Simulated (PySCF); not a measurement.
# C2H5I (iodoethane) at 6 levels

We compute a comparison of 6 runs (HF/STO-3G, B2PLYP/def2-SVP, BHLYP/def2-SVP, M06-2X/def2-SVP, M06-L/def2-SVP, SCS-MP2/def2-SVP) of C2H5I (iodoethane). 

The calculation is run with PySCF 2.14.0.

2 further runs of the same task are left out: 2 set aside as unsound or not needed.

## Step 1: The structure to begin with

C2H5I: 8 atoms, total charge 0, spin state singlet. As SMILES, `CCI`. The shape is that of a PBE0-D4/def2-TZVP optimisation.

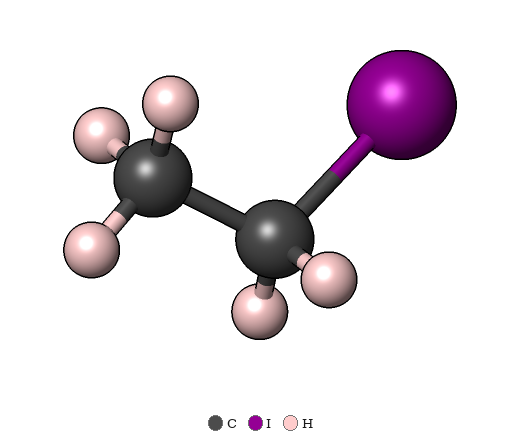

The structure, seen from a chosen angle (carbon dark grey, iodine purple, hydrogen pink).

## Step 2: A single-point energy at HF/STO-3G (run 1)

File run.py:

```python
from pyscf import gto, scf

molecule = gto.M(
    atom='''
C   -0.500190   0.582180  -0.299820
C    0.252650  -0.633920   0.174030
I    2.115470  -0.115950   1.112190
H   -1.438760   0.268350  -0.769010
H    0.074520   1.146430  -1.035610
H   -0.741840   1.250300   0.527990
H    0.528870  -1.300840  -0.639770
H   -0.290720  -1.196550   0.930020
''',
    verbose=4,
    basis='sto-3g',
    max_memory=1860,
)

myscf = scf.RHF(molecule)
myscf.conv_tol = 1e-10
myscf.kernel()
if not myscf.converged:
    myscf = myscf.newton().run(myscf.mo_coeff, myscf.mo_occ)

e_final = myscf.e_tot
print(f'total energy: {e_final:.8f} hartree')
```

Command:

```bash
$ OMP_NUM_THREADS=1 python run.py
```

Standard output:

```text
PySCF version 2.14.0

[INPUT] num. atoms = 8
[INPUT] num. electrons = 70
[INPUT] charge = 0
[INPUT] spin (= nelec alpha-beta = 2S) = 0
[INPUT] symmetry False subgroup None
[INPUT] Mole.unit = angstrom
[INPUT] Symbol           X                Y                Z      unit          X                Y                Z       unit  Magmom
[INPUT]  1 C     -0.500190000000   0.582180000000  -0.299820000000 AA   -0.945222110246   1.100160755199  -0.566577686667 Bohr   0.0
[INPUT]  2 C      0.252650000000  -0.633920000000   0.174030000000 AA    0.477439305371  -1.197935184884   0.328869037458 Bohr   0.0
[INPUT]  3 I      2.115470000000  -0.115950000000   1.112190000000 AA    3.997658924734  -0.219113744143   2.101734498480 Bohr   0.0
[INPUT]  4 H     -1.438760000000   0.268350000000  -0.769010000000 AA   -2.718862358979   0.507108005527  -1.453218287052 Bohr   0.0
[INPUT]  5 H      0.074520000000   1.146430000000  -1.035610000000 AA    0.140822390803   2.166438720985  -1.957019271861 Bohr   0.0
[INPUT]  6 H     -0.741840000000   1.250300000000   0.527990000000 AA   -1.401874428247   2.362724573544   0.997756496509 Bohr   0.0
[INPUT]  7 H      0.528870000000  -1.300840000000  -0.639770000000 AA    0.999419455499  -2.458231331879  -1.208990082713 Bohr   0.0
[INPUT]  8 H     -0.290720000000  -1.196550000000   0.930020000000 AA   -0.549381178934  -2.261151794348   1.757483090368 Bohr   0.0

nuclear repulsion = 215.920180378858
number of shells = 22
number of NR pGTOs = 126
number of NR cGTOs = 42
basis = sto-3g
ecp = {}

******** <class 'pyscf.scf.hf.RHF'> ********
method = RHF
initial guess = minao
damping factor = 0
level_shift factor = 0
DIIS = <class 'pyscf.scf.diis.CDIIS'>
diis_start_cycle = 1
diis_space = 8
diis_damp = 0
SCF conv_tol = 1e-10
SCF conv_tol_grad = None
SCF max_cycles = 50
direct_scf = True
direct_scf_tol = 1e-13
Set gradient conv threshold to 1e-05
Initial guess from minao.
init E= -6906.43112809779
  HOMO = -0.49175236779797  LUMO = -0.06504062008918  gap/eV = 11.61142
cycle= 1 E= -6928.33377213234  delta_E= -21.9  |g|= 0.33  |ddm|= 3.15
  HOMO = -0.20684022977612  LUMO = 0.261944536639188  gap/eV = 12.75628
cycle= 2 E= -6928.41001372286  delta_E= -0.0762  |g|= 0.132  |ddm|= 0.957
  HOMO = -0.246827577200387  LUMO = 0.314632732760794  gap/eV = 15.27811
cycle= 3 E= -6928.41644355804  delta_E= -0.00643  |g|= 0.033  |ddm|= 0.196
  HOMO = -0.266710433632947  LUMO = 0.301817687035531  gap/eV = 15.47044
cycle= 4 E= -6928.41736102636  delta_E= -0.000917  |g|= 0.00497  |ddm|= 0.109
  HOMO = -0.267256900076432  LUMO = 0.299796115030769  gap/eV = 15.43030
cycle= 5 E= -6928.41737534182  delta_E= -1.43e-05  |g|= 0.000939  |ddm|= 0.0113
  HOMO = -0.267532643756473  LUMO = 0.299889968091126  gap/eV = 15.44036
cycle= 6 E= -6928.41737583627  delta_E= -4.94e-07  |g|= 0.000185  |ddm|= 0.00199
  HOMO = -0.267588773893083  LUMO = 0.299905233130346  gap/eV = 15.44230
cycle= 7 E= -6928.41737585669  delta_E= -2.04e-08  |g|= 2.32e-05  |ddm|= 0.000458
  HOMO = -0.267586896613156  LUMO = 0.299885690826454  gap/eV = 15.44172
cycle= 8 E= -6928.41737585715  delta_E= -4.55e-10  |g|= 4.43e-06  |ddm|= 8.17e-05
  HOMO = -0.267587085040829  LUMO = 0.299887588291818  gap/eV = 15.44177
cycle= 9 E= -6928.41737585718  delta_E= -2.91e-11  |g|= 8.47e-07  |ddm|= 2.29e-05
  HOMO = -0.267586967540104  LUMO = 0.299887336582697  gap/eV = 15.44176
Extra cycle  E= -6928.41737585719  delta_E= -9.09e-12  |g|= 3.68e-07  |ddm|= 3.2e-06
converged SCF energy = -6928.41737585719
total energy: -6928.41737586 hartree
```

Wall time 0.93 s (1 thread of Arm Neoverse V1, shared host); peak memory 0.12 GiB.

## Step 3: The energy at B2PLYP/def2-SVP (core potential) (run 2)

File start.xyz:

```xyz
8

C     -0.500190     0.582180    -0.299820
C      0.252650    -0.633920     0.174030
I      2.115470    -0.115950     1.112190
H     -1.438760     0.268350    -0.769010
H      0.074520     1.146430    -1.035610
H     -0.741840     1.250300     0.527990
H      0.528870    -1.300840    -0.639770
H     -0.290720    -1.196550     0.930020
```

File calc.py:

```python
from pyscf import gto, dft, mp

mol = gto.Mole()
mol.atom = 'start.xyz'
mol.ecp = {'I': 'def2-svp'}
mol.basis = 'def2-svp'
mol.verbose = 3
mol.max_memory = 1860
mol.spin = 0
mol.build()

calc0 = dft.RKS(mol)
calc0.xc = '0.53*HF + 0.47*B88, 0.73*LYP'
calc0.conv_tol = 1e-10
calc0.grids.level = 5
calc0.kernel()
if not calc0.converged:
    calc0 = calc0.newton().run(calc0.mo_coeff, calc0.mo_occ)

pt = mp.MP2(calc0, frozen=6).run()
etot = calc0.e_tot + 0.27 * pt.e_corr
print('PT2 part  %.8f' % (0.27 * pt.e_corr))
print('Final energy', etot)
```

Command:

```bash
$ OMP_NUM_THREADS=1 python calc.py
```

Standard output:

```text
converged SCF energy = -376.344896674977
E(RMP2) = -376.848845156749  E_corr = -0.503948481772434
E(SCS-RMP2) = -376.842795969169  E_corr = -0.497899294192692
PT2 part  -0.13606609
Final energy -376.4809627650553
```

It took 19 s on 1 thread of Arm Neoverse V1, shared host; peak memory 0.4 GiB.

Runs 3 to 5 aren't shown in full; the table further down has their settings and results.

## Step 4: The energy at SCS-MP2/def2-SVP (core potential) (run 6)

File run.py:

```python
from pyscf import gto, scf, mp

mol = gto.M(
    atom=[
    ('C', (-0.500190, 0.582180, -0.299820)),
    ('C', (0.252650, -0.633920, 0.174030)),
    ('I', (2.115470, -0.115950, 1.112190)),
    ('H', (-1.438760, 0.268350, -0.769010)),
    ('H', (0.074520, 1.146430, -1.035610)),
    ('H', (-0.741840, 1.250300, 0.527990)),
    ('H', (0.528870, -1.300840, -0.639770)),
    ('H', (-0.290720, -1.196550, 0.930020)),
],
    max_memory=1860,
    ecp={'I': 'def2-svp'},
    verbose=3,
    basis='def2-svp',
)

mf = scf.RHF(mol)
mf.conv_tol = 1e-10
mf.kernel()
if not mf.converged:
    mf = mf.newton().run(mf.mo_coeff, mf.mo_occ)

pt = mp.MP2(mf, frozen=6).run()
etot = mf.e_tot + 1.2 * pt.e_corr_os + pt.e_corr_ss / 3
print(f'total energy: {etot:.8f} hartree')
```

Command:

```bash
$ OMP_NUM_THREADS=1 python run.py
```

Standard output:

```text
converged SCF energy = -375.241120845628
E(RMP2) = -375.654465613952  E_corr = -0.413344768323128
E(SCS-RMP2) = -375.649936910942  E_corr = -0.408816065313362
total energy: -375.64993691 hartree
```

Run time: 1.9 s. Hardware: 1 thread of Arm Neoverse V1, shared host; peak memory 0.18 GiB.

## Step 5: The series

```csv
run,level,core potential,frozen core orbitals,energy (Eh),dipole moment (D) of the reference,HOMO energy (eV),LUMO energy (eV),wall time
1,HF/STO-3G,–,–,-6928.417376,2.05,-7.28,8.16,0.93 s
2,B2PLYP/def2-SVP (core potential),def2-svp,6,-376.480963,1.98,-8.01,0.85,19 s
3,BHLYP/def2-SVP (core potential),def2-svp,–,-376.760151,1.96,-8.08,0.53,19 s
4,M06-2X/def2-SVP (core potential),def2-svp,–,-376.736927,1.99,-8.27,0.34,36 s
5,M06-L/def2-SVP (core potential),def2-svp,–,-377.019376,1.79,-6.03,-1.17,36 s
6,SCS-MP2/def2-SVP (core potential),def2-svp,6,-375.649937,2.17,-9.68,3.09,1.9 s
```

## Step 6: Summary of results

| quantity | value |
| --- | --- |
| run 6: total energy | -375.64994 Eh |
| run 6: dipole moment (Hartree–Fock density) | 2.17 D |
| run 6: HOMO energy (Hartree–Fock orbitals) | -9.68 eV |
| run 6: LUMO energy (Hartree–Fock orbitals) | 3.09 eV |
| run 6: HOMO–LUMO gap (Hartree–Fock orbitals) | 12.77 eV |
| run 6: correlation energy (6 core orbitals frozen) | -408.8 mEh |

What this shows: Over runs 1, 2, 3, 4, 5 the dipole moment (its size) runs from 1.79 D (M06-L/def2-SVP) to 2.05 D (HF/STO-3G). The two ends differ in method and basis and core potential. Over runs 1, 2, 3, 4, 5 the HOMO–LUMO gap runs from 4.87 eV (M06-L/def2-SVP) to 15.44 eV (HF/STO-3G). Totals of different functionals can't be ranked against each other. Some runs of one species differ in core potentials or relativity; totals across that change don't compare. In run 1 the basis is minimal, so the values are rough. In run 1 relativity is left out where basis or elements ask for it. All runs together took 1.9 min, the longest 36 s.
